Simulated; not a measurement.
# SrLi2SnS4: a trial structure relaxed, part 3 of 3

Aim: relax SrLi2SnS4 from this start, YBi2ClO4 type (P4/mmm, No. 123), and see where it ends.

DFT PBE, scalar-relativistic, plane waves, PAW. Earlier steps stand in the parts before.

## (4) Relaxing cell and atoms

input.yaml

```yaml
crystal:
  lattice:
    - [4.7524919393, 0.0, 0.0]
    - [0.0, 4.7524919393, 0.0]
    - [0.0, 0.0, 7.7759097765]
  atoms:
    - { symbol: Li, position: [0.5, 0.5, 0.7305843323] }
    - { symbol: Li, position: [0.5, 0.5, 0.2694156677] }
    - { symbol: Sr, position: [0.0, 0.0, 0.0] }
    - { symbol: Sn, position: [0.0, 0.0, 0.5] }
    - { symbol: S, position: [0.5, 0.0, 0.7384581605] }
    - { symbol: S, position: [0.0, 0.5, 0.7384581605] }
    - { symbol: S, position: [0.5, 0.0, 0.2615418395] }
    - { symbol: S, position: [0.0, 0.5, 0.2615418395] }
basis:
  ecutwfc: 420
kpoints:
  mp_grid: { grid: [8, 8, 6] }
hamiltonian:
  xc: pbe
scf:
  occupations: { method: gaussian, width: 0.1 }
output:
  forces: true
  stress: true
  eigenvalues: true
relax:
  adjacent_minimum: "off"
  f_tol: 0.01
  max_steps: 80
  cell: { stress_tol: 0.05 }
```

Launch:

```sh
> dft run input.yaml --threads 1 --pin off --max-ram 2560MiB --backend cpu --events-out ev --progress --plain --runs-dir out
```

What it wrote:

```text
Warning: RAYON_NUM_THREADS=1 ignored (pool sized by the plan → 1); use --threads N
Engine: dft, aarch64-unknown-linux-gnu
Pseudopotentials: kind: paw
Pseudopotential: Li, paw, valence charge 3, recommended cutoff 420 eV (normal), Li.paw
Pseudopotential: Sr, paw, valence charge 10, recommended cutoff 420 eV (normal), Sr.paw
Pseudopotential: Sn, paw, valence charge 14, recommended cutoff 420 eV (normal), Sn.paw
Pseudopotential: S, paw, valence charge 6, recommended cutoff 420 eV (normal), S.paw
Functional definition: PBE
  parameter kappa = 0.804
  parameter beta = 0.06672455060314922
  exchange = pbe_x(kappa = kappa, mu = beta*pi^2/3)
  correlation = pbe_c(beta = beta)
Crystal: 8 atoms, lattice volume = 175.628 Å³
Basis set: ecut = 420 eV, 3393 PW (Γ), exchange–correlation on 64×64×108 points (8 copies of the dense FFT grid, shifted against one another)
Bands: 35, of which v1, the nominal top of the filled ones, is band 27 counted from 1 (26 counted from 0)
Symmetry: 16 space group operations
Space group: P4/mmm (ITA 123), of the structure as read, at distance tolerance 5.6e-5 Å
k-points: 60 of 384
Non-local potential: Li, projectors of the file, l = 0: 3, l = 1: 2, l = 2: 1
Non-local potential: Sr, projectors of the file, l = 0: 3, l = 1: 2, l = 2: 2
Non-local potential: Sn, projectors of the file, l = 0: 2, l = 1: 2, l = 2: 2, l = 3: 2
Non-local potential: S, projectors of the file, l = 0: 2, l = 1: 2, l = 2: 2
PAW form: soft (Blöchl's): semilocal exchange-correlation on the pseudo side does not see the compensation charge
PAW one-centre angular grid: Li, 110 points (default); XC on 64 Gauss nodes
PAW one-centre angular grid: Sr, 110 points (default); XC on 64 Gauss nodes
PAW one-centre angular grid: Sn, 590 points (default); XC on 64 Gauss nodes
PAW one-centre angular grid: S, 110 points (default); XC on 64 Gauss nodes
Initial density: superposition of atomic densities (neutral atoms: chi_scale 0, normalization atom), corrected by the library's trained network
Initial wavefunctions: pseudopotential atomic-orbital guess
Functional: x = pbe(κ = 0.804, μ = 0.2195149727645171), c = pbe(β = 0.06672455060314922)
SCF iter   1: F=—  HF=-13592.846188 eV  |F-HF|=—  |Δ(HF+E_count)|=         —  Δρ=1.42e-3  dr2=3.22e-3  ethr=1.77e-3  ⟨swp⟩=9.9  Hψ=11853  notcnv=0  defer=40
preconditioner: auto → LDOS  [metal: Δε(μ)=0.002 eV  Ē_g=10.257 eV  σ=0.100 eV  W_gap=0.01  n_scr=36 (ndim 8)  ℏωp=17.3 eV  f_vac=0.037  D(μ)=6.65/eV (n_scr^D=46)  β→1.0]
SCF iter   2: F=—  HF=-13592.849498 eV  |F-HF|=—  |Δ(HF+E_count)|=   3.31e-3  Δρ=6.16e-4  dr2=9.97e-4  ethr=5.96e-6  ⟨swp⟩=2.9  Hψ=4645  notcnv=0  defer=99
SCF iter   3: F=—  HF=-13592.849330 eV  |F-HF|=—  |Δ(HF+E_count)|=   1.68e-4  Δρ=2.33e-4  dr2=8.49e-5  ethr=1.85e-6  ⟨swp⟩=2.0  Hψ=3404  notcnv=0  defer=99
SCF iter   4: F=—  HF=-13592.849181 eV  |F-HF|=—  |Δ(HF+E_count)|=   1.48e-4  Δρ=7.67e-5  dr2=6.81e-6  ethr=1.57e-7  ⟨swp⟩=2.0  Hψ=3363  notcnv=0  defer=99
SCF iter   5: F=—  HF=-13592.849180 eV  |F-HF|=—  |Δ(HF+E_count)|=   9.69e-7  Δρ=2.39e-5  dr2=2.36e-6  ethr=1.26e-8  ⟨swp⟩=2.0  Hψ=3278  notcnv=0  defer=99
SCF iter   6: F=—  HF=-13592.849180 eV  |F-HF|=—  |Δ(HF+E_count)|=   5.40e-7  Δρ=1.02e-5  dr2=4.22e-7  ethr=4.37e-9  ⟨swp⟩=2.0  Hψ=3022  notcnv=0  defer=99
SCF iter   7: F=-13592.849180 eV  HF=-13592.849180 eV  |F-HF|=6.62e-8  |Δ(HF+E_count)|=   1.06e-7  Δρ=2.79e-6  dr2=6.76e-8  ethr=1.85e-10  ⟨swp⟩=11.8  Hψ=10931  notcnv=0
SCF 1 converged in 7 iterations: F = -13592.849180 eV  dr2 = 6.76e-8
relax step   1: F+E_penalty+E_count = -13592.84917964 eV  Δ(F+E_penalty+E_count) = +0.000e0 eV  max|allowed force component| = 5.306e-2 eV/Å  Δτ_max = 0.0000 Å  P = -0.045 GPa  Ω = 175.628 Å³  (7 SCF iters, dr2 threshold 1.00e-7 eV, accepted)
Crystal: 8 atoms, lattice volume = 174.533 Å³
Basis set: ecut = 420 eV, 3345 PW (Γ), exchange–correlation on 64×64×108 points (8 copies of the dense FFT grid, shifted against one another)
Initial density: handed on by an earlier stage of this run
Initial wavefunctions: those handed on with the density
iter 1 solved again at ethr=5.30e-6 eV; its pass at ethr=3.10e-3 eV (dr2=2.86e-3 eV) is discarded
SCF iter   1: F=—  HF=-13592.857314 eV  |F-HF|=—  |Δ(HF+E_count)|=         —  Δρ=1.24e-3  dr2=2.82e-3  ethr=5.30e-6  ⟨swp⟩=2.0  Hψ=12790  notcnv=0
preconditioner: auto → LDOS  [metal: Δε(μ)=0.010 eV  Ē_g=10.282 eV  σ=0.100 eV  W_gap=0.06  n_scr=36 (ndim 8)  ℏωp=17.3 eV  f_vac=0.036  D(μ)=6.22/eV (n_scr^D=46)  β→1.0]
SCF iter   2: F=—  HF=-13592.857005 eV  |F-HF|=—  |Δ(HF+E_count)|=   3.09e-4  Δρ=4.39e-4  dr2=4.61e-4  ethr=5.22e-6  ⟨swp⟩=2.1  Hψ=2923  notcnv=0
SCF iter   3: F=—  HF=-13592.856642 eV  |F-HF|=—  |Δ(HF+E_count)|=   3.63e-4  Δρ=1.67e-4  dr2=1.12e-4  ethr=8.54e-7  ⟨swp⟩=2.2  Hψ=2843  notcnv=0
SCF iter   4: F=—  HF=-13592.856610 eV  |F-HF|=—  |Δ(HF+E_count)|=   3.24e-5  Δρ=1.05e-4  dr2=2.38e-5  ethr=2.07e-7  ⟨swp⟩=2.0  Hψ=3541  notcnv=0
SCF iter   5: F=-13592.856603 eV  HF=-13592.856602 eV  |F-HF|=2.68e-7  |Δ(HF+E_count)|=   7.43e-6  Δρ=1.62e-5  dr2=4.62e-7  ethr=1.34e-9  ⟨swp⟩=6.4  Hψ=11699  notcnv=0
SCF 2 converged in 5 iterations: F = -13592.856603 eV  dr2 = 4.62e-7
relax step   2: F+E_penalty+E_count = -13592.85660251 eV  Δ(F+E_penalty+E_count) = -7.423e-3 eV  max|allowed force component| = 2.231e-2 eV/Å  Δτ_max = 0.0287 Å  P = -0.043 GPa  Ω = 174.533 Å³  energy of the carried Pulay correction = +5.975e-5 eV  (5 SCF iters, dr2 threshold 7.21e-7 eV, accepted)
Crystal: 8 atoms, lattice volume = 174.175 Å³
Basis set: ecut = 420 eV, 3337 PW (Γ), exchange–correlation on 64×64×108 points (8 copies of the dense FFT grid, shifted against one another)
iter 1 solved again at ethr=7.83e-6 eV; its pass at ethr=3.10e-3 eV (dr2=4.23e-3 eV) is discarded
SCF iter   1: F=—  HF=-13592.858444 eV  |F-HF|=—  |Δ(HF+E_count)|=         —  Δρ=8.94e-4  dr2=4.30e-3  ethr=7.83e-6  ⟨swp⟩=2.0  Hψ=10676  notcnv=0
preconditioner: auto → LDOS  [metal: Δε(μ)=0.027 eV  Ē_g=10.279 eV  σ=0.100 eV  W_gap=0.15  n_scr=36 (ndim 8)  ℏωp=17.3 eV  f_vac=0.032  D(μ)=6.23/eV (n_scr^D=46)  β→1.0]
SCF iter   2: F=—  HF=-13592.858103 eV  |F-HF|=—  |Δ(HF+E_count)|=   3.41e-4  Δρ=5.55e-4  dr2=1.23e-3  ethr=7.83e-6  ⟨swp⟩=2.0  Hψ=2826  notcnv=0
SCF iter   3: F=—  HF=-13592.857897 eV  |F-HF|=—  |Δ(HF+E_count)|=   2.05e-4  Δρ=1.57e-4  dr2=1.04e-4  ethr=2.28e-6  ⟨swp⟩=2.0  Hψ=2963  notcnv=0
SCF iter   4: F=—  HF=-13592.857886 eV  |F-HF|=—  |Δ(HF+E_count)|=   1.15e-5  Δρ=5.21e-5  dr2=1.08e-5  ethr=1.92e-7  ⟨swp⟩=2.0  Hψ=2744  notcnv=0
SCF iter   5: F=—  HF=-13592.857534 eV  |F-HF|=—  |Δ(HF+E_count)|=   3.52e-4  Δρ=2.04e-5  dr2=4.51e-7  ethr=2.01e-8  ⟨swp⟩=2.0  Hψ=3716  notcnv=0
SCF iter   6: F=—  HF=-13592.857534 eV  |F-HF|=—  |Δ(HF+E_count)|=   1.21e-8  Δρ=4.66e-6  dr2=8.83e-8  ethr=1.09e-10  ⟨swp⟩=7.6  Hψ=10038  notcnv=0
SCF iter   7: F=-13592.857534 eV  HF=-13592.857534 eV  |F-HF|=2.48e-9  |Δ(HF+E_count)|=   2.15e-8  Δρ=1.29e-6  dr2=1.45e-9  ethr=1.09e-10  ⟨swp⟩=5.0  Hψ=7255  notcnv=0
SCF 3 converged in 7 iterations: F = -13592.857534 eV  dr2 = 1.45e-9
relax step   3: F+E_penalty+E_count = -13592.85753369 eV  Δ(F+E_penalty+E_count) = -9.312e-4 eV  max|allowed force component| = 3.897e-3 eV/Å  Δτ_max = 0.0269 Å  P = -0.004 GPa  Ω = 174.175 Å³  energy of the carried Pulay correction = +7.937e-5 eV  (7 SCF iters, dr2 threshold 5.87e-8 eV, accepted)
Initial wavefunctions: pseudopotential atomic-orbital guess (no wavefunctions were taken with the density)
iter 1 solved again at ethr=1.79e-6 eV; its pass at ethr=3.10e-3 eV (dr2=9.68e-4 eV) is discarded
SCF iter   1: F=—  HF=-13592.857802 eV  |F-HF|=—  |Δ(HF+E_count)|=         —  Δρ=1.24e-5  dr2=5.81e-8  ethr=1.79e-6  ⟨swp⟩=3.2  Hψ=17110  notcnv=0
eigensolver tolerance schedule: the retry pair's looser diagonalisation over-reported the residual by 16675.77 of it (diagonalisation noise at an unbounded share of the residual, at the tolerance the schedule requests for it); recorded, not acted on — ethr = c·dr2/N_el stays at c = 1.0e-1
preconditioner: auto → LDOS  [metal: Δε(μ)=0.024 eV  Ē_g=10.279 eV  σ=0.100 eV  W_gap=0.14  n_scr=36 (ndim 8)  ℏωp=17.3 eV  f_vac=0.034  D(μ)=6.24/eV (n_scr^D=46)  β→1.0]
SCF iter   2: F=—  HF=-13592.857459 eV  |F-HF|=—  |Δ(HF+E_count)|=   3.43e-4  Δρ=6.35e-6  dr2=5.16e-8  ethr=1.08e-10  ⟨swp⟩=4.0  Hψ=6150  notcnv=0
SCF iter   3: F=—  HF=-13592.857459 eV  |F-HF|=—  |Δ(HF+E_count)|=   7.60e-9  Δρ=2.68e-6  dr2=5.59e-9  ethr=9.55e-11  ⟨swp⟩=2.4  Hψ=3217  notcnv=0
SCF iter   4: F=—  HF=-13592.857459 eV  |F-HF|=—  |Δ(HF+E_count)|=   2.88e-8  Δρ=6.96e-7  dr2=1.22e-9  ethr=1.04e-11  ⟨swp⟩=2.0  Hψ=3688  notcnv=0
SCF iter   5: F=-13592.857459 eV  HF=-13592.857459 eV  |F-HF|=2.55e-11  |Δ(HF+E_count)|=  7.57e-10  Δρ=1.55e-7  dr2=3.47e-11  ethr=1.00e-12  ⟨swp⟩=6.0  Hψ=10434  notcnv=0
SCF 4 converged in 5 iterations: F = -13592.857459 eV  dr2 = 3.47e-11
relax step   4: F+E_penalty+E_count = -13592.85745903 eV  Δ(F+E_penalty+E_count) = +7.466e-5 eV  max|allowed force component| = 3.875e-3 eV/Å  Δτ_max = 0.0000 Å  P = -0.004 GPa  Ω = 174.175 Å³  stress off target by 2.97e-2 GPa  SCF on the basis re-selected at this cell (its energy is not comparable with the rows above)  (5 SCF iters)
basis re-selected at this cell: Δ(F+E_penalty+E_count) = +7.466e-5 eV, ΔP = +0.000 GPa vs the last step (what re-selecting the basis moved, of the pressure what is left beyond the Pulay correction that the steps carried, after the strain that the cell walked since its last selection, with what the two solves' SCF thresholds leave and, on support functions, any second-order correction that the steps lacked; it is no measure of the basis error at this ecutwfc). This SCF's stress stands 2.97e-2 GPa from its target on what of the cell is left free (relax.cell.stress_tol is 5.00e-2 GPa) and its largest allowed force component is 3.87e-3 eV/Å (relax.f_tol is 1.00e-2 eV/Å): within both
SCF converged after 5 iterations
Free energy (F): -13592.857459 eV
Harris-Foulkes:  -13592.857459 eV  (|F-HF|=2.55e-11)
Internal energy: -13592.826258 eV  (E = F + TS)
E sigma→0 (E₀):  -13592.841858 eV
Entropy (-TS):   -0.031201 eV (-3.900 meV/atom)
Fermi energy:    5.456678 eV
--- Per-component energies (eV) ---
  E_band       = -405.018885
  E_kinetic    = 899.933269
  E_local      = -2593.340335  (includes V_loc(G=0)·N_el)
  E_nonlocal   = 217.315669
  E_hartree    = 1072.224399
  E_xc         = -966.299017
  E_vxc        = -635.754703  (∫ρ·V_xc dr)
  E_paw        = -9272.060157  (= ΣΔE_a)
  E_vpaw       = -437.621683  (= ΣTr[D̂ρ^β])
  E_aug_tail   = 0.000037  (compensation charges beyond the density's cutoff)
  E_ewald      = -2950.600124
  E_smearing   = -0.031201  (= −TS)
  E_closure    = -0.000000  (closes the sum)
  Σ components = -13592.857459   (vs F -13592.857459, Δ=0.00e0)
--- Forces (eV/Å), atoms counted from 1 ---
  atom   1  Li     0.00000000     0.00000000     0.00136690
  atom   2  Li     0.00000000     0.00000000    -0.00136690
  atom   3  Sr    -0.00000000    -0.00000000     0.00000000
  atom   4  Sn    -0.00000000    -0.00000000     0.00000000
  atom   5  S      0.00000000     0.00000000    -0.00387493
  atom   6  S      0.00000000     0.00000000    -0.00387493
  atom   7  S      0.00000000     0.00000000     0.00387493
  atom   8  S      0.00000000     0.00000000     0.00387493
  max |Σ_I F_I| component: 8.33e-17 eV/Å
--- Stress (GPa, compression-positive) ---
       -0.020139       0.000000       0.000000
        0.000000      -0.020139       0.000000
        0.000000       0.000000       0.029682
  P = ⅓ Tr σ = -0.0035 GPa (-0.035 kbar)
--- Band table (eV; the first three rows and the last of 60) ---
  k-point 0: bands = ["-39.2583", "-39.2578", "-28.8271", "-15.6114", "-15.6068", "-15.6046", "-15.6025", "-15.6025", "-10.9445", "-10.8453", "-10.8453", "-6.9575", "-6.2332", "-5.2873", "-5.0263", "-0.4979", "1.9120", "1.9120", "2.4416", "2.4416", "3.5879", "3.9557", "4.0275", "4.9163", "4.9163", "5.2674", "5.2674", "5.4843", "7.9001", "8.1583", "8.7539", "8.7539", "10.4587", "11.0980", "11.1276"]
  k-point 1: bands = ["-39.2583", "-39.2578", "-28.8271", "-15.6116", "-15.6068", "-15.6046", "-15.6025", "-15.6025", "-10.9453", "-10.8453", "-10.8453", "-6.9179", "-6.2821", "-5.2723", "-5.0436", "-0.4363", "1.8783", "1.8783", "2.4802", "2.4802", "3.4712", "3.6876", "4.4326", "4.9197", "4.9197", "5.2870", "5.2870", "5.3130", "7.6754", "8.4642", "8.6306", "8.6306", "10.4779", "11.2571", "11.3218"]
  k-point 2: bands = ["-39.2583", "-39.2579", "-28.8271", "-15.6118", "-15.6068", "-15.6047", "-15.6025", "-15.6025", "-10.9470", "-10.8452", "-10.8452", "-6.8132", "-6.4053", "-5.2323", "-5.0881", "-0.3034", "1.8216", "1.8216", "2.5467", "2.5467", "3.0192", "3.9719", "4.7425", "4.8965", "4.9231", "4.9231", "5.3332", "5.3332", "7.3089", "8.4041", "8.4041", "9.1468", "10.5193", "10.9680", "11.7317"]
  k-point 59: bands = ["-39.2581", "-39.2577", "-28.8245", "-15.6100", "-15.6068", "-15.6068", "-15.6066", "-15.5970", "-10.9197", "-10.9197", "-10.8825", "-6.0288", "-6.0288", "-5.6770", "-5.6770", "-1.4868", "1.0124", "2.0496", "2.1342", "2.8976", "2.8976", "4.3209", "4.3209", "4.9517", "5.6967", "5.7904", "5.8861", "5.9576", "8.5955", "9.2224", "9.3104", "9.4153", "9.4153", "11.9724", "12.0373"]
--- Relaxed structure (3 steps of the walk, 3 accepted, 1 SCFs on fresh bases) ---
  F+E_penalty+E_count = -13592.85745903 eV   max|allowed force component| = 3.875e-3 eV/Å   (the final SCF, on the basis selected at the relaxed cell)
  cell:  # Å, volume = 174.1752 Å³
    - [4.7695538921945975, 8.17210394494614e-35, 0.0]
    - [8.17210394494614e-35, 4.7695538921945975, 0.0]
    - [0.0, 0.0, 7.656510318840999]
  atoms:
    - { symbol: Li, position: [0.5, 0.5, 0.7318584440992069] }
    - { symbol: Li, position: [0.5, 0.5, 0.268141555900793] }
    - { symbol: Sr, position: [-7.914967496368585e-37, 2.176616061501361e-37, 0.0] }
    - { symbol: Sn, position: [-1.108095449491602e-36, 2.176616061501361e-37, 0.49999999999999994] }
    - { symbol: S, position: [0.5, 2.176616061501361e-37, 0.7353398142580185] }
    - { symbol: S, position: [-4.907279847748523e-36, 0.5, 0.7353398142580185] }
    - { symbol: S, position: [0.5, -4.155357935593512e-37, 0.26466018574198125] }
    - { symbol: S, position: [-3.6408850483295495e-36, 0.5, 0.26466018574198125] }
```

It took 93 s on 1 thread of Arm Neoverse V2, shared host; peak memory 0.59 GiB.

Relaxation path:

| step | energy from step 1 (eV/cell) | largest force component (eV/Å) | pressure (GPa) | volume (Å³) |
| --- | --- | --- | --- | --- |
| 1 | 0.0000 | 0.0531 | -0.04 | 175.63 |
| 2 | -0.0074 | 0.0223 | -0.04 | 174.53 |
| 3 | -0.0084 | 0.0039 | 0.00 | 174.18 |
| 4 | -0.0083 | 0.0039 | 0.00 | 174.18 |

Step 1 is the start. Step 4 repeats the geometry before it on a plane-wave basis chosen anew for that cell, so its energy need not be comparable with the rows above.

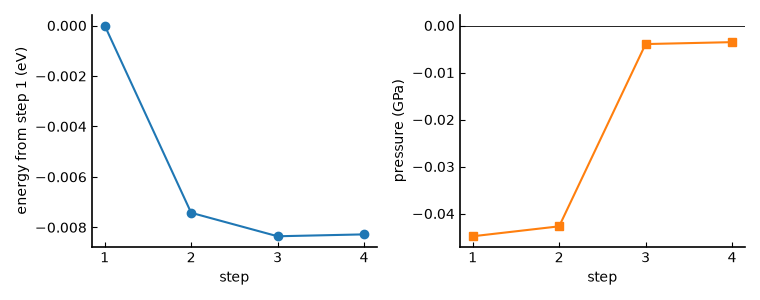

Energy and pressure along the relaxation.

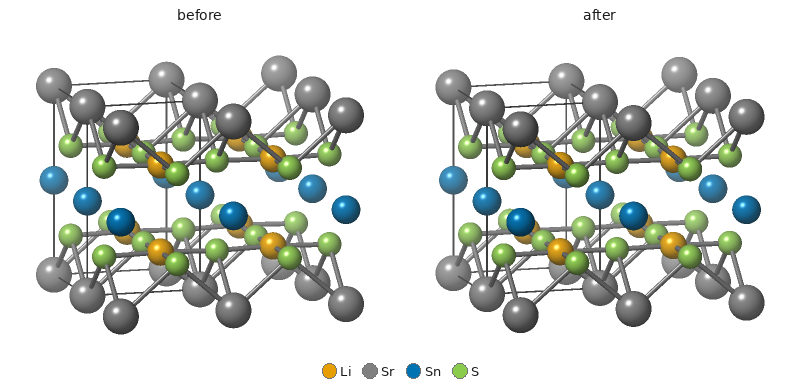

The structure before (left) and after (right) the relaxation, drawn at the same scale.

|  | before | after | change |
| --- | --- | --- | --- |
| a (Å) | 4.752 | 4.770 | +0.4 % |
| b (Å) | 4.752 | 4.770 | +0.4 % |
| c (Å) | 7.776 | 7.657 | -1.5 % |
| volume (Å³/atom) | 21.95 | 21.77 | -0.8 % |
| shortest distance (Å) | 2.377 | 2.385 | +0.3 % |
| space group (0.01 Å) | P4/mmm | P4/mmm | same |

Forces and stress were held to the start's 16 operations: a distortion of lower symmetry was not tested.

## (5) Results

What follows sums up all 3 parts. Changes of volume or cell count from the first structure of part 1.

Formation energies count from the elements, computed with the same settings in runs not shown here.

```
                          quantity                                                                      value
                              cell  a = 4.770 Å, b = 4.770 Å, c = 7.657 Å, α = 90.00°, β = 90.00°, γ = 90.00°
                       space group                                                           P4/mmm (No. 123)
                            volume                                                              21.77 Å³/atom
                   gap on the mesh                                                               none (metal)
formation energy from the elements                                                             -0.850 eV/atom
```

The space group stayed P4/mmm, and from the first guess the volume went from 21.08 to 21.77 Å³/atom. With -0.85 eV/atom it lies under the elements, which doesn't yet make it stable against other compounds of them.
